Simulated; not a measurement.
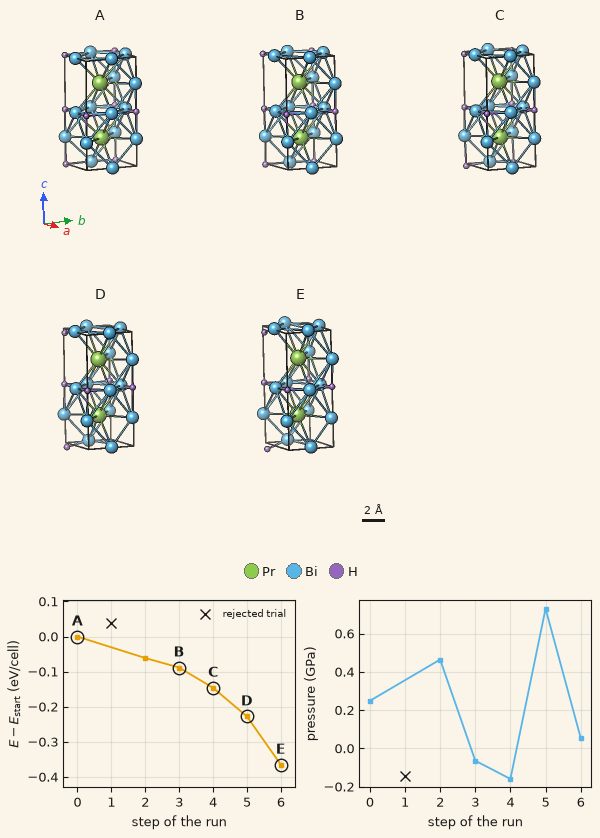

Frames of a relaxation of a crystal of PrBi3H (a generated structure, set up in P1) (coarse preliminary run), marked on the history of the run. A ball-and-stick model of the cell of the calculation, seen slightly off an axis.

The calculation used an electronic-structure code, DFT PBE, scalar-relativistic, plane waves, PAW; 4f electrons in the core of a trivalent norm-conserving potential. Settings: plane-wave cutoff 660 eV; k-point mesh 4 × 4 × 2; occupations gaussian; smearing width 0.2 eV; no spin polarisation; cell and atoms relaxed; force threshold 0.025 eV/Å; at most 60 steps.

Q: What happens along the run?

A: The run was cut off at its time limit before the relaxation converged, so the last structure is only a point on the way. After 5 accepted moves (6 points after the start) the energy has fallen by 0.365 eV per cell of the calculation. The largest force component goes from 0.27 to 0.22 eV/Å. Pressure: 0.25 GPa at the start and 0.06 GPa at the end. The line search rejected the trial step at point 1 of the run, counted from 0. The largest move relative to the cell is that of an H atom, 0.57 Å along [1 0 −1]. By element the largest moves are H 0.57 Å, Pr 0.33 Å, Bi 0.32 Å. The drawn cell changes as follows: a 5.057 → 5.410 Å (+7.0 %), b 5.027 → 4.472 Å (−11.0 %), c 10.096 → 10.805 Å (+7.0 %), α 88.4° → 89.8°, β 91.4° → 92.2°, γ 91.3° → 90.2°; the volume changes by +1.9 %. Near-neighbour distances that change, for instance: Bi–H 2.545 → 3.281 Å, Bi–Pr 3.608 → 4.229 Å, Bi–Bi 3.541 → 4.083 Å, Bi–Bi 3.523 → 3.990 Å. The space group stays P1 (No. 1). The run took 8.6 min on 1 thread of Arm Neoverse V2, on a shared host, peak memory 0.82 GiB. From step 0 to 3: a Bi atom moves most (0.10 Å), volume +0.3 %, energy −88.3 meV per cell of the calculation. From step 3 to 4: an H atom moves most (0.15 Å), volume +0.4 %, energy −57.8 meV per cell of the calculation. From step 4 to 5: an H atom moves most (0.20 Å), volume −0.7 %, energy −81.7 meV per cell of the calculation. From step 5 to 6: Bi and H atoms move most (0.21 Å), volume +1.9 %, energy −0.138 eV per cell of the calculation.

| step | E − E(0), meV/atom | largest force component, eV/Å | pressure, GPa | volume, Å³/atom | note |
| --- | --- | --- | --- | --- | --- |
| 0 | 0.00 | 0.2737 | 0.25 | 25.641 |  |
| 1 | 3.90 | 0.5022 | -0.15 | 25.839 | rejected |
| 2 | -6.12 | 0.0456 | 0.46 | 25.470 |  |
| 3 | -8.83 | 0.0636 | -0.06 | 25.718 |  |
| 4 | -14.60 | 0.1781 | -0.16 | 25.810 |  |
| 5 | -22.78 | 0.1569 | 0.73 | 25.626 |  |
| 6 | -36.53 | 0.2197 | 0.06 | 26.118 |  |
